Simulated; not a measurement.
# Ti2H3: a trial structure relaxed, part 2 of 3

Aim: relax a trial structure of Ti2H3 and see where it ends.

DFT PBE, scalar-relativistic, plane waves, PAW.

## Step 3: Rough relaxation on the coarse mesh

The input, input.yaml:

```yaml
crystal:
  lattice:
    - [2.66167554, -3.06145574, 0.0]
    - [2.66167554, 3.06145574, 0.0]
    - [0.0, 0.0, 3.30868445]
  atoms:
    - { symbol: Ti, position: [0.77060611, 0.22939389, 0.5] }
    - { symbol: Ti, position: [0.22939389, 0.77060611, 0.5] }
    - { symbol: H, position: [0.81980385, 0.18019615, 0.0] }
    - { symbol: H, position: [0.18019615, 0.81980385, 0.0] }
    - { symbol: H, position: [0.5, 0.5, 0.5] }
basis:
  ecutwfc: 420
kpoints:
  mp_grid: { grid: [4, 4, 6] }
hamiltonian:
  xc: pbe
scf:
  occupations: { method: gaussian, width: 0.1 }
  lower_state_search: "off"
output:
  forces: true
  stress: true
  eigenvalues: true
relax:
  adjacent_minimum: "off"
  f_tol: 0.04
  max_steps: 70
  cell: { stress_tol: 0.4 }
```

The run is started by

```sh
$ dft run input.yaml --threads 1 --pin off --max-ram 2560MiB --backend cpu --events-out ev --progress --plain --runs-dir out
```

The log of the run:

```text
Warning: RAYON_NUM_THREADS=1 ignored (pool sized by the plan → 1); use --threads N
Engine: dft, x86_64-unknown-linux-gnu
Pseudopotentials: kind: paw
Pseudopotential: Ti, paw, valence charge 12, recommended cutoff 420 eV (normal), Ti.paw
Pseudopotential: H, paw, valence charge 1, recommended cutoff 420 eV (normal), H.paw
Functional definition: PBE
  parameter kappa = 0.804
  parameter beta = 0.06672455060314922
  exchange = pbe_x(kappa = kappa, mu = beta*pi^2/3)
  correlation = pbe_c(beta = beta)
Crystal: 5 atoms, lattice volume = 53.922 Å³
Basis set: ecut = 420 eV, 1057 PW (Γ), exchange–correlation on 60×60×48 points (8 copies of the dense FFT grid, shifted against one another)
Bands: 19, of which v1, the nominal top of the filled ones, is band 14 counted from 1 (13 counted from 0)
Symmetry: 8 space group operations
Space group: Cmmm (ITA 65), of the structure as read, at distance tolerance 3.8e-5 Å
k-points: 28 of 96
Non-local potential: Ti, projectors of the file, l = 0: 3, l = 1: 2, l = 2: 3, l = 3: 1
Non-local potential: H, projectors of the file, l = 0: 2, l = 1: 1
PAW form: soft (Blöchl's): semilocal exchange-correlation on the pseudo side does not see the compensation charge
PAW one-centre angular grid: Ti, 590 points (default); XC on 64 Gauss nodes
PAW one-centre angular grid: H, 110 points (default); XC on 64 Gauss nodes
Initial density: superposition of atomic densities (neutral atoms: chi_scale 0, normalization atom), corrected by the library's trained network
Initial wavefunctions: pseudopotential atomic-orbital guess
Functional: x = pbe(κ = 0.804, μ = 0.2195149727645171), c = pbe(β = 0.06672455060314922)
SCF iter   1: F=—  HF=-5044.346179 eV  |F-HF|=—  |Δ(HF+E_count)|=         —  Δρ=9.56e-3  dr2=4.39e-2  ethr=1.77e-3  ⟨swp⟩=4.3  Hψ=2100  notcnv=0
preconditioner: auto → Kerker (q_TF=auto, 2.431 Å⁻¹)  [metal: Δε(μ)=0.041 eV  Ē_g=4.328 eV  σ=0.100 eV  W_gap=0.22  n_scr=10 (ndim 8)  ℏωp=16.8 eV  f_vac=0.000  D(μ)=2.30/eV (n_scr^D=18)]
SCF iter   2: F=—  HF=-5044.336215 eV  |F-HF|=—  |Δ(HF+E_count)|=   9.96e-3  Δρ=5.12e-3  dr2=1.61e-2  ethr=1.63e-4  ⟨swp⟩=1.0  Hψ=756  notcnv=0  defer=1
SCF iter   3: F=—  HF=-5044.331701 eV  |F-HF|=—  |Δ(HF+E_count)|=   4.51e-3  Δρ=1.00e-3  dr2=8.02e-4  ethr=5.97e-5  ⟨swp⟩=2.0  Hψ=640  notcnv=0  defer=1
SCF iter   4: F=—  HF=-5044.331635 eV  |F-HF|=—  |Δ(HF+E_count)|=   6.65e-5  Δρ=2.89e-4  dr2=4.93e-5  ethr=2.97e-6  ⟨swp⟩=2.0  Hψ=648  notcnv=0  defer=1
SCF iter   5: F=—  HF=-5044.331601 eV  |F-HF|=—  |Δ(HF+E_count)|=   3.37e-5  Δρ=6.21e-5  dr2=2.21e-6  ethr=1.83e-7  ⟨swp⟩=2.1  Hψ=645  notcnv=0  defer=1
SCF iter   6: F=—  HF=-5044.331602 eV  |F-HF|=—  |Δ(HF+E_count)|=   1.02e-6  Δρ=2.58e-5  dr2=3.35e-7  ethr=8.20e-9  ⟨swp⟩=2.1  Hψ=772  notcnv=0  defer=1
SCF iter   7: F=-5044.331602 eV  HF=-5044.331602 eV  |F-HF|=7.89e-10  |Δ(HF+E_count)|=   1.08e-7  Δρ=7.14e-6  dr2=3.92e-8  ethr=3.70e-10  ⟨swp⟩=6.4  Hψ=2220  notcnv=0
SCF 1 converged in 7 iterations: F = -5044.331602 eV  dr2 = 3.92e-8
relax step   1: F+E_penalty+E_count = -5044.33160240 eV  Δ(F+E_penalty+E_count) = +0.000e0 eV  max|allowed force component| = 8.069e-1 eV/Å  Δτ_max = 0.0000 Å  P = +9.008 GPa  Ω = 53.922 Å³  (7 SCF iters, dr2 threshold 1.00e-7 eV, accepted)
Crystal: 5 atoms, lattice volume = 57.494 Å³
Basis set: ecut = 420 eV, 1125 PW (Γ), exchange–correlation on 60×60×48 points (8 copies of the dense FFT grid, shifted against one another)
Initial density: handed on by an earlier stage of this run
Initial wavefunctions: those handed on with the density
iter 1 solved again at ethr=2.48e-4 eV; its pass at ethr=3.10e-3 eV (dr2=6.68e-2 eV) is discarded
SCF iter   1: F=—  HF=-5044.666137 eV  |F-HF|=—  |Δ(HF+E_count)|=         —  Δρ=1.29e-2  dr2=6.83e-2  ethr=2.48e-4  ⟨swp⟩=1.0  Hψ=3218  notcnv=0
preconditioner: auto → Kerker (q_TF=auto, 2.405 Å⁻¹)  [metal: Δε(μ)=0.030 eV  Ē_g=4.123 eV  σ=0.100 eV  W_gap=0.17  n_scr=10 (ndim 8)  ℏωp=16.2 eV  f_vac=0.000  D(μ)=3.34/eV (n_scr^D=34)]
SCF iter   2: F=—  HF=-5044.655882 eV  |F-HF|=—  |Δ(HF+E_count)|=   1.03e-2  Δρ=6.56e-3  dr2=1.87e-2  ethr=2.48e-4  ⟨swp⟩=1.5  Hψ=546  notcnv=0
SCF iter   3: F=—  HF=-5044.652896 eV  |F-HF|=—  |Δ(HF+E_count)|=   2.99e-3  Δρ=1.01e-3  dr2=7.67e-4  ethr=6.91e-5  ⟨swp⟩=2.0  Hψ=631  notcnv=0
SCF iter   4: F=—  HF=-5044.652842 eV  |F-HF|=—  |Δ(HF+E_count)|=   5.44e-5  Δρ=3.63e-4  dr2=1.05e-4  ethr=2.84e-6  ⟨swp⟩=2.0  Hψ=680  notcnv=0
SCF iter   5: F=—  HF=-5044.652801 eV  |F-HF|=—  |Δ(HF+E_count)|=   4.05e-5  Δρ=1.09e-4  dr2=7.57e-6  ethr=3.88e-7  ⟨swp⟩=2.0  Hψ=678  notcnv=0
SCF iter   6: F=—  HF=-5044.652803 eV  |F-HF|=—  |Δ(HF+E_count)|=   2.37e-6  Δρ=3.21e-5  dr2=8.05e-7  ethr=2.80e-8  ⟨swp⟩=2.1  Hψ=709  notcnv=0
SCF iter   7: F=-5044.652804 eV  HF=-5044.652804 eV  |F-HF|=5.10e-9  |Δ(HF+E_count)|=   3.78e-7  Δρ=1.04e-5  dr2=7.76e-8  ethr=1.85e-9  ⟨swp⟩=5.4  Hψ=2298  notcnv=0
SCF 2 converged in 7 iterations: F = -5044.652804 eV  dr2 = 7.76e-8
relax step   2: F+E_penalty+E_count = -5044.65280386 eV  Δ(F+E_penalty+E_count) = -3.212e-1 eV  max|allowed force component| = 4.056e-1 eV/Å  Δτ_max = 0.0631 Å  P = +2.936 GPa  Ω = 57.494 Å³  energy of the carried Pulay correction = -2.902e-3 eV  (7 SCF iters, dr2 threshold 5.00e-7 eV, accepted)
Crystal: 5 atoms, lattice volume = 59.270 Å³
Basis set: ecut = 420 eV, 1149 PW (Γ), exchange–correlation on 60×60×48 points (8 copies of the dense FFT grid, shifted against one another)
iter 1 solved again at ethr=5.98e-4 eV; its pass at ethr=3.10e-3 eV (dr2=1.61e-1 eV) is discarded
SCF iter   1: F=—  HF=-5044.883468 eV  |F-HF|=—  |Δ(HF+E_count)|=         —  Δρ=1.99e-2  dr2=1.61e-1  ethr=5.98e-4  ⟨swp⟩=1.0  Hψ=3289  notcnv=0
preconditioner: auto → Kerker (q_TF=auto, 2.393 Å⁻¹)  [metal: Δε(μ)=0.041 eV  Ē_g=4.104 eV  σ=0.100 eV  W_gap=0.23  n_scr=10 (ndim 8)  ℏωp=16.0 eV  f_vac=0.000  D(μ)=2.74/eV (n_scr^D=22)]
SCF iter   2: F=—  HF=-5044.861413 eV  |F-HF|=—  |Δ(HF+E_count)|=   2.21e-2  Δρ=1.16e-2  dr2=5.90e-2  ethr=5.98e-4  ⟨swp⟩=1.0  Hψ=532  notcnv=0
SCF iter   3: F=—  HF=-5044.850171 eV  |F-HF|=—  |Δ(HF+E_count)|=   1.12e-2  Δρ=1.41e-3  dr2=1.15e-3  ethr=2.19e-4  ⟨swp⟩=2.0  Hψ=611  notcnv=0
SCF iter   4: F=—  HF=-5044.850316 eV  |F-HF|=—  |Δ(HF+E_count)|=   1.46e-4  Δρ=5.41e-4  dr2=1.74e-4  ethr=4.24e-6  ⟨swp⟩=2.5  Hψ=774  notcnv=0
SCF iter   5: F=—  HF=-5044.850392 eV  |F-HF|=—  |Δ(HF+E_count)|=   7.56e-5  Δρ=1.79e-4  dr2=1.84e-5  ethr=6.44e-7  ⟨swp⟩=2.0  Hψ=687  notcnv=0
SCF iter   6: F=—  HF=-5044.850400 eV  |F-HF|=—  |Δ(HF+E_count)|=   8.00e-6  Δρ=4.26e-5  dr2=9.27e-7  ethr=6.80e-8  ⟨swp⟩=2.0  Hψ=700  notcnv=0
SCF iter   7: F=-5044.850401 eV  HF=-5044.850401 eV  |F-HF|=3.50e-8  |Δ(HF+E_count)|=   8.24e-7  Δρ=1.17e-5  dr2=8.99e-8  ethr=1.85e-9  ⟨swp⟩=6.0  Hψ=2406  notcnv=0
SCF 3 converged in 7 iterations: F = -5044.850401 eV  dr2 = 8.99e-8
relax step   3: F+E_penalty+E_count = -5044.85040069 eV  Δ(F+E_penalty+E_count) = -1.976e-1 eV  max|allowed force component| = 1.817e-1 eV/Å  Δτ_max = 0.1943 Å  P = -1.870 GPa  Ω = 59.270 Å³  energy of the carried Pulay correction = -4.277e-3 eV  (7 SCF iters, dr2 threshold 5.00e-7 eV, accepted)
[... from here on, the SCF cycles and remarks between the steps are left out ...]
relax step   4: F+E_penalty+E_count = -5044.94043798 eV  Δ(F+E_penalty+E_count) = -9.004e-2 eV  max|allowed force component| = 3.168e-1 eV/Å  Δτ_max = 0.0775 Å  P = -2.636 GPa  Ω = 58.656 Å³  energy of the carried Pulay correction = -3.806e-3 eV  (6 SCF iters, dr2 threshold 5.00e-7 eV, accepted)
relax step   5: F+E_penalty+E_count = -5045.01102119 eV  Δ(F+E_penalty+E_count) = -7.058e-2 eV  max|allowed force component| = 1.140e-1 eV/Å  Δτ_max = 0.0029 Å  P = +0.955 GPa  Ω = 54.915 Å³  energy of the carried Pulay correction = -8.256e-4 eV  (6 SCF iters, dr2 threshold 5.00e-7 eV, accepted)
relax step   6: F+E_penalty+E_count = -5045.03357835 eV  Δ(F+E_penalty+E_count) = -2.256e-2 eV  max|allowed force component| = 3.759e-2 eV/Å  Δτ_max = 0.0478 Å  P = +3.044 GPa  Ω = 52.346 Å³  energy of the carried Pulay correction = +1.342e-3 eV  (6 SCF iters, dr2 threshold 5.00e-7 eV, accepted)
relax step   7: F+E_penalty+E_count = -5045.04943815 eV  Δ(F+E_penalty+E_count) = -1.586e-2 eV  max|allowed force component| = 5.132e-2 eV/Å  Δτ_max = 0.0195 Å  P = +0.242 GPa  Ω = 54.547 Å³  energy of the carried Pulay correction = -5.214e-4 eV  (6 SCF iters, dr2 threshold 5.00e-7 eV, accepted)
relax step   8: F+E_penalty+E_count = -5045.04859477 eV  Δ(F+E_penalty+E_count) = +8.434e-4 eV  max|allowed force component| = 7.685e-2 eV/Å  Δτ_max = 0.0189 Å  P = +0.070 GPa  Ω = 54.730 Å³  energy of the carried Pulay correction = -6.728e-4 eV  (6 SCF iters, dr2 threshold 5.00e-7 eV, rejected (line search))
relax step   9: F+E_penalty+E_count = -5045.05174116 eV  Δ(F+E_penalty+E_count) = -2.303e-3 eV  max|allowed force component| = 1.063e-3 eV/Å  Δτ_max = 0.0053 Å  P = +0.105 GPa  Ω = 54.529 Å³  energy of the carried Pulay correction = -5.065e-4 eV  (6 SCF iters, accepted)
relax step  10: F+E_penalty+E_count = -5045.09126012 eV  Δ(F+E_penalty+E_count) = -3.952e-2 eV  max|allowed force component| = 2.666e-2 eV/Å  Δτ_max = 0.0000 Å  P = +1.047 GPa  Ω = 54.529 Å³  stress off target by 2.85e0 GPa  SCF on the basis re-selected at this cell (its energy is not comparable with the rows above)  (6 SCF iters)
relax step  11: F+E_penalty+E_count = -5045.10420972 eV  Δ(F+E_penalty+E_count) = -1.295e-2 eV  max|allowed force component| = 8.280e-3 eV/Å  Δτ_max = 0.0139 Å  P = +0.544 GPa  Ω = 54.947 Å³  energy of the carried Pulay correction = -3.164e-4 eV  (6 SCF iters, dr2 threshold 5.00e-7 eV, accepted)
relax step  12: F+E_penalty+E_count = -5045.11144101 eV  Δ(F+E_penalty+E_count) = -7.231e-3 eV  max|allowed force component| = 1.091e-1 eV/Å  Δτ_max = 0.0154 Å  P = +0.294 GPa  Ω = 55.423 Å³  energy of the carried Pulay correction = -6.945e-4 eV  (6 SCF iters, dr2 threshold 5.00e-7 eV, accepted)
relax step  13: F+E_penalty+E_count = -5045.13532538 eV  Δ(F+E_penalty+E_count) = -2.388e-2 eV  max|allowed force component| = 1.922e-1 eV/Å  Δτ_max = 0.0553 Å  P = -0.716 GPa  Ω = 56.607 Å³  energy of the carried Pulay correction = -1.751e-3 eV  (6 SCF iters, dr2 threshold 5.00e-7 eV, accepted)
relax step  14: F+E_penalty+E_count = -5045.22938382 eV  Δ(F+E_penalty+E_count) = -9.406e-2 eV  max|allowed force component| = 2.299e-1 eV/Å  Δτ_max = 0.0639 Å  P = -0.945 GPa  Ω = 56.854 Å³  energy of the carried Pulay correction = -1.959e-3 eV  (6 SCF iters, dr2 threshold 5.00e-7 eV, accepted)
relax step  15: F+E_penalty+E_count = -5045.29842381 eV  Δ(F+E_penalty+E_count) = -6.904e-2 eV  max|allowed force component| = 2.849e-1 eV/Å  Δτ_max = 0.0674 Å  P = -0.802 GPa  Ω = 56.402 Å³  energy of the carried Pulay correction = -1.477e-3 eV  (6 SCF iters, dr2 threshold 5.00e-7 eV, accepted)
relax step  16: F+E_penalty+E_count = -5045.34431101 eV  Δ(F+E_penalty+E_count) = -4.589e-2 eV  max|allowed force component| = 2.734e-1 eV/Å  Δτ_max = 0.0471 Å  P = +1.749 GPa  Ω = 54.548 Å³  energy of the carried Pulay correction = +1.746e-4 eV  (6 SCF iters, dr2 threshold 5.00e-7 eV, accepted)
relax step  17: F+E_penalty+E_count = -5045.31219315 eV  Δ(F+E_penalty+E_count) = +3.212e-2 eV  max|allowed force component| = 3.465e-1 eV/Å  Δτ_max = 0.0487 Å  P = -1.868 GPa  Ω = 55.287 Å³  energy of the carried Pulay correction = -3.713e-4 eV  (6 SCF iters, dr2 threshold 5.00e-7 eV, rejected (line search))
relax step  18: F+E_penalty+E_count = -5045.27651844 eV  Δ(F+E_penalty+E_count) = +6.779e-2 eV  max|allowed force component| = 9.526e-1 eV/Å  Δτ_max = 0.0584 Å  P = -0.697 GPa  Ω = 55.945 Å³  energy of the carried Pulay correction = -9.426e-4 eV  (8 SCF iters, rejected (line search))
relax step  19: F+E_penalty+E_count = -5045.35683080 eV  Δ(F+E_penalty+E_count) = -1.252e-2 eV  max|allowed force component| = 2.618e-2 eV/Å  Δτ_max = 0.0193 Å  P = -0.136 GPa  Ω = 55.329 Å³  energy of the carried Pulay correction = -4.424e-4 eV  (7 SCF iters, accepted)
relax step  20: F+E_penalty+E_count = -5045.35778511 eV  Δ(F+E_penalty+E_count) = -9.543e-4 eV  max|allowed force component| = 2.359e-2 eV/Å  Δτ_max = 0.0076 Å  P = +0.147 GPa  Ω = 55.139 Å³  energy of the carried Pulay correction = -2.805e-4 eV  (5 SCF iters, dr2 threshold 5.00e-7 eV, accepted)
relax step  21: F+E_penalty+E_count = -5045.39697542 eV  Δ(F+E_penalty+E_count) = -3.919e-2 eV  max|allowed force component| = 3.978e-2 eV/Å  Δτ_max = 0.0000 Å  P = +1.073 GPa  Ω = 55.139 Å³  stress off target by 2.61e0 GPa  SCF on the basis re-selected at this cell (its energy is not comparable with the rows above)  (6 SCF iters)
relax step  22: F+E_penalty+E_count = -5045.40335362 eV  Δ(F+E_penalty+E_count) = -6.378e-3 eV  max|allowed force component| = 6.334e-2 eV/Å  Δτ_max = 0.0073 Å  P = +0.592 GPa  Ω = 55.484 Å³  energy of the carried Pulay correction = -2.388e-4 eV  (5 SCF iters, dr2 threshold 5.00e-7 eV, accepted)
relax step  23: F+E_penalty+E_count = -5045.40594496 eV  Δ(F+E_penalty+E_count) = -2.591e-3 eV  max|allowed force component| = 5.010e-3 eV/Å  Δτ_max = 0.0140 Å  P = +0.072 GPa  Ω = 56.182 Å³  energy of the carried Pulay correction = -7.442e-4 eV  (5 SCF iters, dr2 threshold 5.00e-7 eV, accepted)
iter 1 solved again at ethr=7.40e-8 eV; its pass at ethr=3.10e-3 eV (dr2=2.00e-5 eV) is discarded
SCF iter   1: F=—  HF=-5045.406566 eV  |F-HF|=—  |Δ(HF+E_count)|=         —  Δρ=1.62e-4  dr2=6.20e-7  ethr=7.40e-8  ⟨swp⟩=2.8  Hψ=3561  notcnv=0
preconditioner: auto → LDOS  [metal: Δε(μ)=0.055 eV  Ē_g=4.498 eV  σ=0.100 eV  W_gap=0.30  n_scr=8 (ndim 8)  ℏωp=16.4 eV  f_vac=0.021  D(μ)=1.90/eV (n_scr^D=8)  β→1.0]
SCF iter   2: F=—  HF=-5045.406779 eV  |F-HF|=—  |Δ(HF+E_count)|=   2.13e-4  Δρ=1.63e-5  dr2=9.93e-8  ethr=2.30e-9  ⟨swp⟩=2.1  Hψ=854  notcnv=0
SCF iter   3: F=—  HF=-5045.406779 eV  |F-HF|=—  |Δ(HF+E_count)|=   5.68e-9  Δρ=8.99e-6  dr2=4.35e-8  ethr=3.68e-10  ⟨swp⟩=2.0  Hψ=918  notcnv=0
SCF iter   4: F=—  HF=-5045.406779 eV  |F-HF|=—  |Δ(HF+E_count)|=   5.90e-9  Δρ=4.21e-6  dr2=7.90e-9  ethr=1.61e-10  ⟨swp⟩=2.1  Hψ=650  notcnv=0
SCF iter   5: F=-5045.406779 eV  HF=-5045.406779 eV  |F-HF|=8.91e-10  |Δ(HF+E_count)|=   1.10e-8  Δρ=1.09e-6  dr2=4.90e-10  ethr=1.19e-11  ⟨swp⟩=4.1  Hψ=1612  notcnv=0
SCF 24 converged in 5 iterations: F = -5045.406779 eV  dr2 = 4.90e-10
relax step  24: F+E_penalty+E_count = -5045.40677941 eV  Δ(F+E_penalty+E_count) = -8.345e-4 eV  max|allowed force component| = 5.155e-3 eV/Å  Δτ_max = 0.0000 Å  P = +0.078 GPa  Ω = 56.182 Å³  stress off target by 1.83e-1 GPa  SCF on the basis re-selected at this cell (its energy is not comparable with the rows above)  (5 SCF iters)
basis re-selected at this cell: Δ(F+E_penalty+E_count) = -8.345e-4 eV, ΔP = +0.007 GPa vs the last step (what re-selecting the basis moved, of the pressure what is left beyond the Pulay correction that the steps carried, after the strain that the cell walked since its last selection, with what the two solves' SCF thresholds leave and, on support functions, any second-order correction that the steps lacked; it is no measure of the basis error at this ecutwfc). This SCF's stress stands 1.83e-1 GPa from its target on what of the cell is left free (relax.cell.stress_tol is 4.00e-1 GPa) and its largest allowed force component is 5.16e-3 eV/Å (relax.f_tol is 4.00e-2 eV/Å): within both
SCF converged after 5 iterations
Free energy (F): -5045.406779 eV
Harris-Foulkes:  -5045.406779 eV  (|F-HF|=8.91e-10)
Internal energy: -5045.397266 eV  (E = F + TS)
E sigma→0 (E₀):  -5045.402023 eV
Entropy (-TS):   -0.009513 eV (-1.903 meV/atom)
Fermi energy:    7.817454 eV
--- Per-component energies (eV) ---
  E_band       = -443.047038
  E_kinetic    = 589.262477
  E_local      = -2536.393088  (includes V_loc(G=0)·N_el)
  E_nonlocal   = 24.233206
  E_hartree    = 1052.922626
  E_xc         = -221.488598
  E_vxc        = -278.225509  (∫ρ·V_xc dr)
  E_paw        = -2099.262028  (= ΣΔE_a)
  E_vpaw       = -347.767030  (= ΣTr[D̂ρ^β])
  E_aug_tail   = -0.003457  (compensation charges beyond the density's cutoff)
  E_ewald      = -1854.668403
  E_smearing   = -0.009513  (= −TS)
  E_closure    = 0.000000  (closes the sum)
  Σ components = -5045.406779   (vs F -5045.406779, Δ=0.00e0)
--- Forces (eV/Å), atoms counted from 1 ---
  atom   1  Ti     0.00000000    -0.00237301     0.00000000
  atom   2  Ti     0.00000000     0.00237301     0.00000000
  atom   3  H      0.00000000     0.00515517     0.00000000
  atom   4  H      0.00000000    -0.00515517     0.00000000
  atom   5  H     -0.00000000     0.00000000     0.00000000
  max |Σ_I F_I| component: 8.67e-19 eV/Å
--- Stress (GPa, compression-positive) ---
        0.182952       0.000000       0.000000
        0.000000       0.125440       0.000000
        0.000000       0.000000      -0.073818
  P = ⅓ Tr σ = 0.0782 GPa (0.782 kbar)
--- Band table (eV; the first three rows and the last of 28) ---
  k-point 0: bands = ["-48.9583", "-48.7118", "-25.6813", "-25.2512", "-25.2046", "-24.8853", "-24.7348", "-24.4451", "0.1767", "3.7178", "3.8707", "6.6705", "7.2080", "7.3896", "8.7146", "8.9124", "9.4272", "10.3076", "10.3208"]
  k-point 1: bands = ["-48.9331", "-48.6884", "-25.6550", "-25.2293", "-25.1813", "-25.0760", "-24.9062", "-24.4303", "0.7356", "3.9088", "4.0539", "7.0478", "7.5267", "7.6548", "8.0179", "8.7480", "9.3945", "9.4288", "10.3598"]
  k-point 2: bands = ["-48.8821", "-48.6414", "-25.6020", "-25.4487", "-25.2398", "-25.1818", "-25.1341", "-24.4006", "2.1399", "4.1473", "4.2672", "6.0783", "7.4006", "8.2923", "8.3234", "8.8792", "9.5383", "10.0366", "10.3967"]
  k-point 27: bands = ["-48.8548", "-48.6193", "-25.6257", "-25.5768", "-25.4045", "-25.1418", "-25.1288", "-24.3842", "3.5173", "3.6351", "4.5930", "5.4442", "7.2450", "9.0436", "9.1686", "9.4483", "9.4937", "9.8171", "10.0519"]
--- Relaxed structure (21 steps of the walk, 18 accepted, 3 SCFs on fresh bases) ---
  F+E_penalty+E_count = -5045.40677941 eV   max|allowed force component| = 5.155e-3 eV/Å   (the final SCF, on the basis selected at the relaxed cell)
  cell:  # Å, volume = 56.1820 Å³
    - [2.308161977059683, -4.51071853839829, 0.0]
    - [2.308161977059683, 4.51071853839829, 0.0]
    - [0.0, 0.0, 2.698083781667678]
  atoms:
    - { symbol: Ti, position: [0.701860488710379, 0.298139511289621, 0.5] }
    - { symbol: Ti, position: [0.29813951128962113, 0.7018604887103789, 0.5] }
    - { symbol: H, position: [0.8517192861220224, 0.14828071387797753, 0.0] }
    - { symbol: H, position: [0.14828071387797753, 0.8517192861220224, 0.0] }
    - { symbol: H, position: [0.5, 0.5, 0.5] }
```

Run time: 25 s. Hardware: 1 thread of Intel Xeon 6975P-C (Granite Rapids), shared host; peak memory 0.36 GiB.

Relaxation path:

| step | E - E(step 1) (eV/cell) | largest force component (eV/Å) | pressure (GPa) | volume (Å³) |
| --- | --- | --- | --- | --- |
| 1 | 0.0000 | 0.8069 | 9.01 | 53.92 |
| 2 | -0.3212 | 0.4056 | 2.94 | 57.49 |
| 3 | -0.5188 | 0.1817 | -1.87 | 59.27 |
| 4 | -0.6088 | 0.3168 | -2.64 | 58.66 |
| 5 | -0.6794 | 0.1140 | 0.96 | 54.92 |
| 6 | -0.7020 | 0.0376 | 3.04 | 52.35 |
| 7 | -0.7178 | 0.0513 | 0.24 | 54.55 |
| 8 | -0.7170 | 0.0768 | 0.07 | 54.73 |
| 9 | -0.7201 | 0.0011 | 0.11 | 54.53 |
| 10 | -0.7597 | 0.0267 | 1.05 | 54.53 |
| 11 | -0.7726 | 0.0083 | 0.54 | 54.95 |
| 12 | -0.7798 | 0.1091 | 0.29 | 55.42 |
| 13 | -0.8037 | 0.1922 | -0.72 | 56.61 |
| 14 | -0.8978 | 0.2299 | -0.94 | 56.85 |
| 15 | -0.9668 | 0.2849 | -0.80 | 56.40 |
| 16 | -1.0127 | 0.2734 | 1.75 | 54.55 |
| 17 | -0.9806 | 0.3465 | -1.87 | 55.29 |
| 18 | -0.9449 | 0.9526 | -0.70 | 55.95 |
| 19 | -1.0252 | 0.0262 | -0.14 | 55.33 |
| 20 | -1.0262 | 0.0236 | 0.15 | 55.14 |
| 21 | -1.0654 | 0.0398 | 1.07 | 55.14 |
| 22 | -1.0718 | 0.0633 | 0.59 | 55.48 |
| 23 | -1.0743 | 0.0050 | 0.07 | 56.18 |
| 24 | -1.0752 | 0.0052 | 0.08 | 56.18 |

Step 1 is the start. Steps 10, 21, 24 each repeat the geometry before them on a plane-wave basis chosen anew, so the energy can jump there without any move. Steps 8, 17, 18 were tried and not accepted.

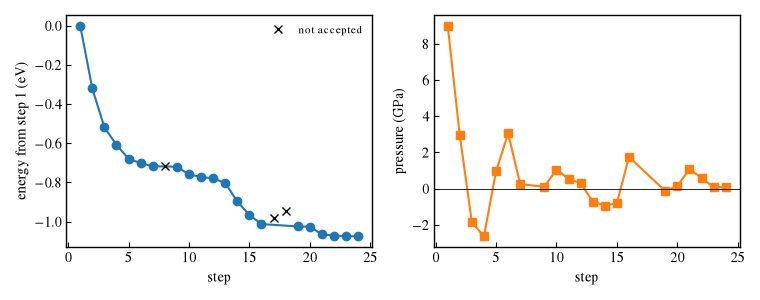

Energy and pressure along the relaxation.

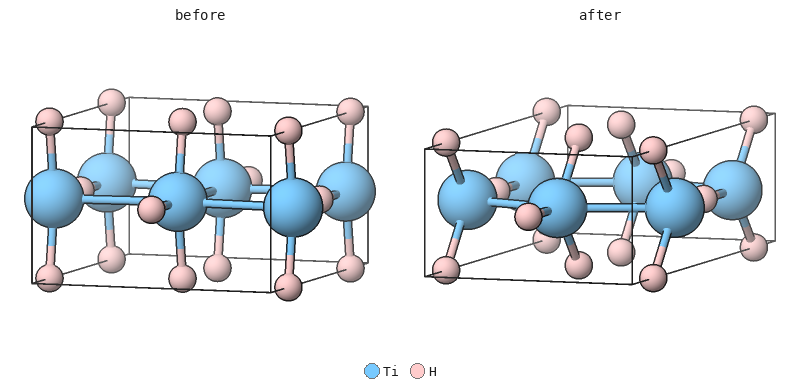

The structure before (left) and after (right) the relaxation, drawn at the same scale.

Lengths and angles in the start's conventional setting:

|  | before | after | change |
| --- | --- | --- | --- |
| a (Å) | 5.323 | 4.616 | -13.3 % |
| b (Å) | 6.123 | 9.021 | +47.3 % |
| c (Å) | 3.309 | 2.698 | -18.5 % |
| volume (Å³/atom) | 10.78 | 11.24 | +4.2 % |
| shortest distance (Å) | 1.657 | 1.821 | +9.9 % |
| space group (0.01 Å) | Cmmm | Cmmm | same |

Forces and stress were held to the start's 8 operations: a distortion of lower symmetry was not tested.

[end of part 2 of 3]
